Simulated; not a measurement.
Below: the electronic bands of GaP wire along [111], 24 atoms a period, H-terminated.

Method: DFT PBE, plane waves, PAW; relaxation at a fixed period. Settings: stretch 1.06, cutoff 420 eV, 1×1×6 k-mesh, Fermi-Dirac occupations, smearing width 0.05 eV, PAW set soft 2. Values taken over the cell's volume include its vacuum. The program's warnings: k point list ram cut and stress SCF threshold loose.

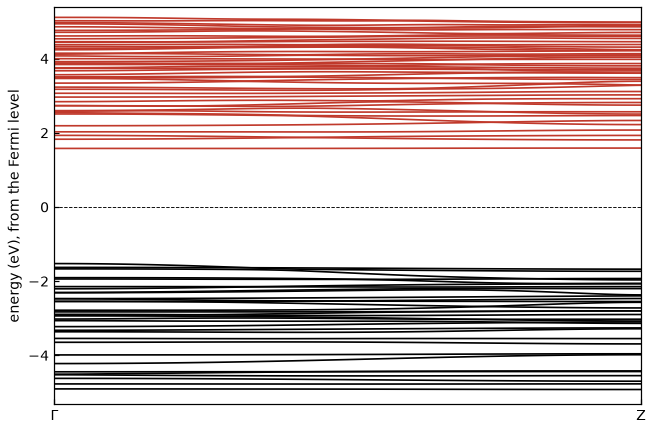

Electronic bands along the path; lines of filled and empty bands in two colours.

Q: Describe the result.

The 242 valence electrons fill 121 bands exactly, which allows a gap. The path shows a nearly direct (within 0.01 eV) gap of 3.10 eV (valence top at Γ, conduction bottom between Γ and Z).

The electronic bands at the labelled points (eV, zero at the Fermi level; v1 is the highest filled band, c1 the lowest empty one):

```tsv
point	v4	v3	v2	v1	c1	c2	c3	c4
Γ	-1.91	-1.67	-1.63	-1.53	1.58	1.83	1.93	2.03
Z	-1.97	-1.93	-1.73	-1.68	1.59	1.81	1.93	2.07
```

The run (relaxation of atoms and bands, PBE, Ga6P6H13, 50 atoms, k-mesh 1×1×6, cutoff 420 eV) took 30 min on 4 threads of Arm Neoverse V1, shared host.

[Logs are printed without paths, hosts, clocks, repeated set-up lines and the standing remarks that a program may print on its own settings, such as how far it seeks lower states.]

[Hosts, paths, dates, database ids (printed as entryN), source tags and the programs' standing remarks are cut or masked in the printed files.]
